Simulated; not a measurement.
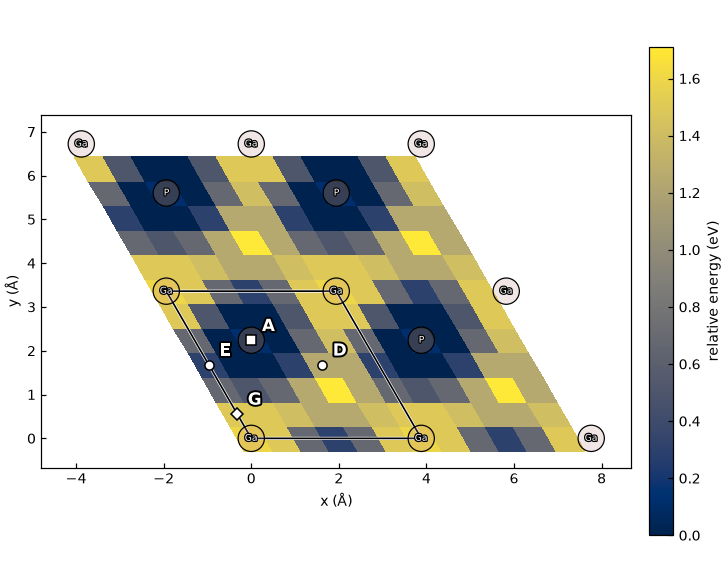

S on a two-dimensional sheet of GaP of the honeycomb type (8 atoms of substrate and one adsorbate in a 2 × 2 cell). S is moved over the surface cell; relaxed at each place: the height of the adsorbate's atoms; substrate rigid; the origin of the map has the adsorbate above Ga1. Places are given modulo a cell vector. The map is drawn in real space over the plane of the surface. Grid: 6 × 6 points; 10 points were computed and 26 follow by symmetry. Places are given in fractions of the 1 × 1 surface cell. Energies: eV, counted from the lowest grid point. Energies and slopes of some neighbouring points disagree (a jump in structure or state, or too coarse a mesh). The magnetic moment jumps between some neighbouring points. Theory: DFT PBE+D3(BJ), scalar-relativistic, plane waves, PAW. Settings: cutoff 420 eV, k-mesh 6×6×1, gaussian smearing 0.05 eV, spin-polarised.

In the figure: one coloured cell a grid point, labelled circles for the atoms of the top layer, the outline of one cell of the 2 × 2 shown, lettered points.

Q: Is G the lowest point of the computed grid?

A: No. G lies 1.50 eV above the lowest grid point, which is at (1/6, 3/6) of the cell vectors [nearest 1 P at 2.21 Å].

Q: Rank the lettered points by energy, lowest first.

A: A (0.12 eV), E (0.30 eV), D (1.25 eV), G (1.50 eV).

PAW datasets: the set soft_1.

Cost: the run behind this (9 atoms in its input) took 24 min (wall time) on 2 threads of Intel Xeon 6975P-C (Granite Rapids). The command was `dft run input.yaml --threads 2 --pin off --max-ram 6144MiB --backend cpu --events-out ev --progress --plain --runs-dir out`. The host was shared, and the program was a development build.
